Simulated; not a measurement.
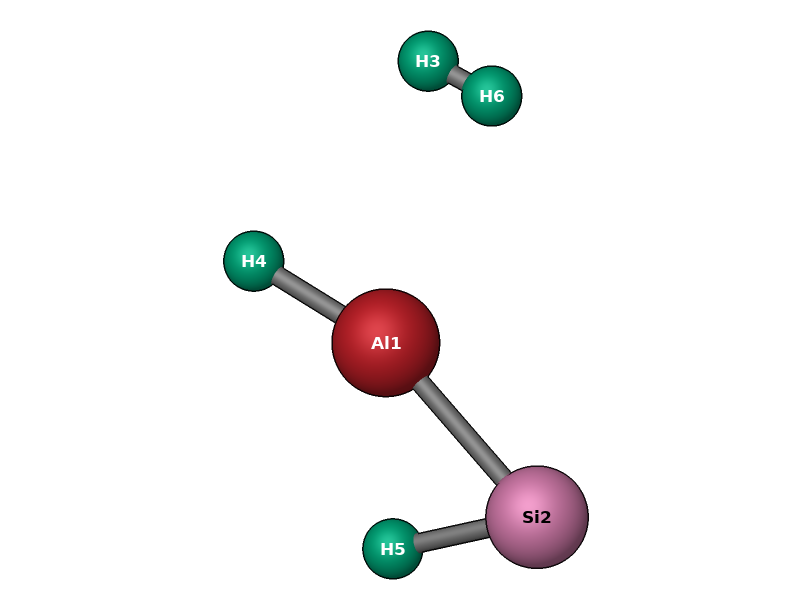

The questions are on Mulliken charges. The species is neutral and a spin doublet. Computed geometry: PBE0-D4/def2-TZVP optimisation. No frequency run is at hand to confirm it as a minimum. Level of theory: UKS PBE0-D4/def2-TZVP.

> Which atom carries the highest charge (most positive or least negative)?

Al1 (0.21 e).

> And the lowest?

Si2 (−0.20 e).

Give the Mulliken charges atom by atom.

```
atom  value (e)
 Al1       0.21
 Si2      −0.20
  H3       0.03
  H4      −0.07
  H5       0.01
  H6       0.02
```

Mulliken values depend strongly on the basis set and can even reverse the polarity of a bond.

Cost: the PBE0-D4/def2-TZVP run behind this (6 atoms in its input) needed 12 s (wall time) on 2 threads of Intel Xeon 6975P-C. The host was shared, and the program was a development build.
